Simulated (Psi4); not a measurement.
**C4H8OS (ethyl thioacetate): SVWN5/6-31G(d) (spherical functions)**

What is the vertical ionisation energy of C4H8OS (ethyl thioacetate) at SVWN5/6-31G* (spherical functions)? 

Program for the calculation: Psi4 1.11.

6 further runs of the same task are left out: 4 that didn't finish, 2 set aside as unsound or not needed.

**1. The molecule**

The species is C4H8OS (14 atoms), meant as a singlet with charge 0. SMILES: `CCSC(C)=O`. Geometry: relaxed at PBE0-D4/def2-TZVP. This is one conformer, not always the lowest.

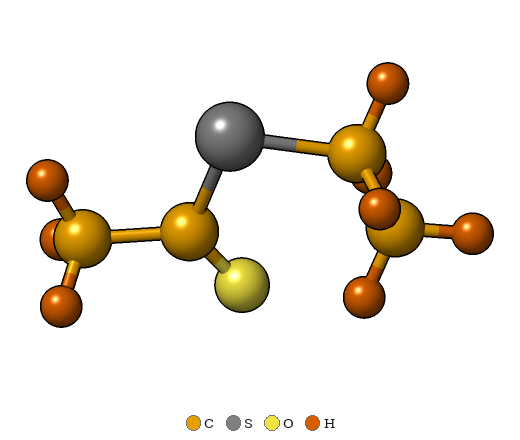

The structure, seen from a chosen angle (carbon amber, sulfur grey, oxygen yellow, hydrogen orange).

**2. Energy and forces at SVWN5/6-31G(d) (spherical functions)**

Contents of c4h8os.py:

```python
import psi4

psi4.set_memory('1600 MB')
psi4.set_num_threads(1)
psi4.core.set_output_file('run.log', False)

mol = psi4.geometry("""
C     -1.731090    -1.355780    -0.286560
C     -0.416140    -1.488180     0.454160
S      0.146810     0.056630     1.195280
C      0.929100     0.805240    -0.204820
C      1.484960     2.170660     0.087110
O      1.007220     0.274410    -1.281510
H     -1.633720    -0.656740    -1.117860
H     -2.524580    -1.001430     0.374100
H     -2.032230    -2.325260    -0.692790
H      0.381590    -1.819770    -0.212680
H     -0.488050    -2.195470     1.282920
H      1.391290     2.444090     1.137930
H      0.949830     2.899810    -0.525390
H      2.535020     2.191800    -0.209900
symmetry c1
""")

psi4.set_options({
    'basis': '6-31G*',
    'puream': True,
    'e_convergence': 1e-09,
    'd_convergence': 1e-08,
    'scf_type': 'pk',
    'dft_radial_points': 99,
    'dft_spherical_points': 590,
})

result, w = psi4.gradient("scf", dft_functional={"name": "SVWN5", "x_functionals": {"LDA_X": {}}, "c_functionals": {"LDA_C_VWN": {}}}, return_wfn=True)
psi4.oeprop(w, "WIBERG_LOWDIN_INDICES", "MULLIKEN_CHARGES", "MAYER_INDICES")
print('gradient / Eh bohr^-1')
print(result.np.round(6))
print(f'energy = {w.energy():.10f} Eh')
```

Launch:

```
$ python c4h8os.py
```

run.log:

```text
[...]
  Running in c1 symmetry.
[...]
  Nuclear repulsion =  299.767846289575971
[...]
  Multiplicity = 1
[...]
  Nalpha       = 28
  Nbeta        = 28
[...]
    Number of basis functions: 104
[...]
   @RKS iter   1:  -626.63563229283056    1.41070e-01   1.06096e-02 DIIS/ADIIS
[...]
   @RKS iter  14:  -627.25447867535911   -2.16005e-12   3.48774e-09 DIIS
[...]
    Orbital Energies [Eh]
    ---------------------
    Doubly Occupied:
       1A    -87.705215     2A    -18.608362     3A     -9.879859
       4A     -9.804159     5A     -9.781564     6A     -9.766011
       7A     -7.640740     8A     -5.697772     9A     -5.693074
      10A     -5.688339    11A     -0.958542    12A     -0.742466
      13A     -0.688853    14A     -0.638757    15A     -0.553185
      16A     -0.467383    17A     -0.434651    18A     -0.410914
      19A     -0.404474    20A     -0.384869    21A     -0.375373
      22A     -0.348525    23A     -0.341760    24A     -0.326940
      25A     -0.307210    26A     -0.290521    27A     -0.221230
      28A     -0.214499
[...]
  @RKS Final Energy:  -627.25447867535911
   => Energetics <=
    Nuclear Repulsion Energy =            299.7678462895759708
    One-Electron Energy =               -1459.4344391549111606
    Two-Electron Energy =                 587.9702224080747328
    DFT Exchange-Correlation Energy =     -55.5581082180986741
    Empirical Dispersion Energy =           0.0000000000000000
    VV10 Nonlocal Energy =                  0.0000000000000000
    Total Energy =                       -627.2544786753591097
[...]
 Multipole Moments:
 ------------------------------------------------------------------------------------
     Multipole            Electronic (a.u.)      Nuclear  (a.u.)        Total (a.u.)
 ------------------------------------------------------------------------------------
 L = 1.  Multiply by 2.5417464519 to convert [e a0] to [Debye]
 Dipole X            :          2.8435983           -2.9574905           -0.1138922
 Dipole Y            :          1.0632949           -0.9608611            0.1024338
 Dipole Z            :          1.5660580           -1.2691912            0.2968668
 Magnitude           :                                                    0.3340569
[...]
  -Total Gradient:
     Atom            X                  Y                   Z
    ------   -----------------  -----------------  -----------------
       1       -0.009306826361     0.000891652897    -0.005728065738
       2        0.008031829093    -0.006464964987     0.002689081332
       3        0.002563575242    -0.001164980074    -0.007642843247
       4       -0.001871908513    -0.012172613779    -0.013335427685
       5        0.004764081142     0.010352193557     0.000664956676
       6       -0.000026516285     0.011911552342     0.019241681761
       7       -0.001726972000    -0.005908027514     0.006672607042
       8        0.006023247695    -0.002861573506    -0.004998966333
       9        0.002285756265     0.007193475567     0.003188856503
      10       -0.007258139402     0.001679168930     0.007035626710
      11        0.000333278683     0.005757638595    -0.006249039317
      12        0.000590048240    -0.002774341724    -0.008676858094
[...]
  Mulliken Charges: (a.u.)
   Center  Symbol    Alpha    Beta     Spin     Total
       1     C     3.26333  3.26333  0.00000 -0.52667
       2     C     3.24213  3.24213  0.00000 -0.48426
       3     S     7.94210  7.94210  0.00000  0.11581
       4     C     2.90874  2.90874  0.00000  0.18252
       5     C     3.30459  3.30459  0.00000 -0.60918
       6     O     4.16563  4.16563  0.00000 -0.33127
       7     H     0.39857  0.39857  0.00000  0.20286
       8     H     0.40598  0.40598  0.00000  0.18805
       9     H     0.40787  0.40787  0.00000  0.18427
      10     H     0.38729  0.38729  0.00000  0.22541
      11     H     0.39660  0.39660  0.00000  0.20680
[...]
```

On the terminal:

```text
gradient / Eh bohr^-1
[[-9.3070e-03  8.9200e-04 -5.7280e-03]
 [ 8.0320e-03 -6.4650e-03  2.6890e-03]
 [ 2.5640e-03 -1.1650e-03 -7.6430e-03]
 [-1.8720e-03 -1.2173e-02 -1.3335e-02]
 [ 4.7640e-03  1.0352e-02  6.6500e-04]
 [-2.7000e-05  1.1912e-02  1.9242e-02]
 [-1.7270e-03 -5.9080e-03  6.6730e-03]
 [ 6.0230e-03 -2.8620e-03 -4.9990e-03]
 [ 2.2860e-03  7.1930e-03  3.1890e-03]
 [-7.2580e-03  1.6790e-03  7.0360e-03]
 [ 3.3300e-04  5.7580e-03 -6.2490e-03]
 [ 5.9000e-04 -2.7740e-03 -8.6770e-03]
 [ 3.7450e-03 -5.9490e-03  4.6950e-03]
 [-8.1400e-03 -4.9700e-04  2.4400e-03]]
energy = -627.2544786754 Eh
```

Wall time 46 s (1 thread of AMD EPYC 7R43 (Zen 3), shared host); peak memory 0.7 GiB.

**3. The doublet cation: the energy at USVWN5/6-31G(d) (spherical functions)**

Contents of input.dat:

```
memory 1600 mb

molecule molecule1 {
  1 2
  C
  C 1 r2
  S 2 r3 1 a3
  C 3 r4 2 a4 1 d4
  C 4 r5 3 a5 2 d5
  O 4 r6 5 a6 3 d6
  H 1 r7 2 a7 3 d7
  H 1 r8 7 a8 2 d8
  H 1 r9 7 a9 8 d9
  H 2 r10 1 a10 7 d10
  H 2 r11 10 a11 1 d11
  H 5 r12 4 a12 6 d12
  H 5 r13 12 a13 4 d13
  H 5 r14 12 a14 13 d14

  r2 = 1.515021
  r3 = 1.803499
  a3 = 113.38944
  r4 = 1.769936
  a4 = 100.0895
  d4 = -83.03071
  r5 = 1.502856
  a5 = 113.20962
  d5 = 178.31803
  r6 = 1.202973
  a6 = 123.41856
  d6 = 179.97039
  r7 = 1.090503
  a7 = 110.56246
  d7 = 62.02426
  r8 = 1.091633
  a8 = 108.55255
  d8 = 122.3618
  r9 = 1.093435
  a9 = 108.04337
  d9 = 117.12708
  r10 = 1.09133
  a10 = 111.2383
  d10 = -57.91737
  r11 = 1.091913
  a11 = 108.36685
  d11 = 123.22363
  r12 = 1.089844
  a12 = 112.54757
  d12 = -175.12495
  r13 = 1.092328
  a13 = 109.33384
  d13 = 120.57603
  r14 = 1.091461
  a14 = 109.88943
  d14 = 118.13622
  units angstrom
  symmetry c1
}

set {
  basis                6-31G*
  reference            uks
  puream               true
  e_convergence        1e-09
  d_convergence        1e-08
  scf_type             pk
  dft_radial_points    99
  dft_spherical_points 590
  maxiter              100
}

e_tot, wfn = energy('scf', dft_functional={"name": "SVWN5", "x_functionals": {"LDA_X": {}}, "c_functionals": {"LDA_C_VWN": {}}}, return_wfn=True)
print_variables()
```

Launch:

```
$ psi4 input.dat output.dat -n 1
```

output.dat:

```text
[...]
  Running in c1 symmetry.
[...]
  Nuclear repulsion =  299.767872167980215
[...]
  Multiplicity = 2
[...]
  Nalpha       = 28
  Nbeta        = 27
[...]
    Number of basis functions: 104
[...]
   @UKS iter   1:  -626.30251166886410    4.74191e-01   1.04656e-02 DIIS/ADIIS
[...]
   @UKS iter  28:  -626.91862587726450   -5.21823e-11   3.74699e-09 DIIS
[...]
   @S^2 Observed:                7.527996089E-01
[...]
    Orbital Energies [Eh]
    ---------------------
    Alpha Occupied:
       1A    -87.982152     2A    -18.891231     3A    -10.122857
       4A    -10.015013     5A     -9.981319     6A     -9.949734
       7A     -7.915013     8A     -5.973254     9A     -5.967511
      10A     -5.963316    11A     -1.225488    12A     -0.985493
      13A     -0.900822    14A     -0.849486    15A     -0.757081
      16A     -0.692839    17A     -0.661145    18A     -0.639963
      19A     -0.631230    20A     -0.599965    21A     -0.577471
      22A     -0.552651    23A     -0.548423    24A     -0.544851
      25A     -0.501006    26A     -0.494798    27A     -0.478963
      28A     -0.469960
    Alpha Virtual:
[...]
  @UKS Final Energy:  -626.91862587726450
   => Energetics <=
    Nuclear Repulsion Energy =            299.7678721679802152
    One-Electron Energy =               -1446.6373627399739235
    Two-Electron Energy =                 575.1532047682678694
    DFT Exchange-Correlation Energy =     -55.2023400735386147
    Empirical Dispersion Energy =           0.0000000000000000
    VV10 Nonlocal Energy =                  0.0000000000000000
    Total Energy =                       -626.9186258772645033
[...]
 Multipole Moments:
 ------------------------------------------------------------------------------------
     Multipole            Electronic (a.u.)      Nuclear  (a.u.)        Total (a.u.)
 ------------------------------------------------------------------------------------
 L = 1.  Multiply by 2.5417464519 to convert [e a0] to [Debye]
 Dipole X            :         -0.2766970            0.6130160            0.3363191
 Dipole Y            :         -1.4133907            1.1284619           -0.2849288
 Dipole Z            :          3.3707076           -3.1034872            0.2672204
 Magnitude           :                                                    0.5154626
[...]
```

Run time: 92 s. Hardware: 1 thread of AMD EPYC 7R43 (Zen 3), shared host; peak memory 0.71 GiB.

**4. What came out**

Level: SVWN5/6-31G* (spherical functions).

| quantity | value |
| --- | --- |
| singlet C4H8OS: total energy | -627.25448 Eh |
| singlet C4H8OS: dipole moment | 0.85 D |
| singlet C4H8OS: HOMO energy | -5.84 eV |
| singlet C4H8OS: LUMO energy | -1.34 eV |
| singlet C4H8OS: HOMO–LUMO gap | 4.50 eV |
| singlet C4H8OS: largest force on an atom | 1.164 eV/Å |
| doublet cation: total energy | -626.91863 Eh |
| doublet cation: HOMO energy (highest over α and β) | -12.39 eV |
| doublet cation: LUMO energy (lowest over α and β) | -12.33 eV |
| doublet cation: ⟨S²⟩ | 0.753 |
| vertical ionisation energy (to the doublet cation) | 9.139 eV |

What this shows: Removing an electron at fixed nuclei costs 9.14 eV (882 kJ/mol). The largest force (singlet C4H8OS) is 1.16 eV/Å: the shape isn't a stationary point for this species at this level. The negative HOMO energy of the first species, 5.84 eV, lies 3.30 eV below that difference. Mulliken charges (singlet C4H8OS) run from -0.61 on C5 to +0.23 on H10.
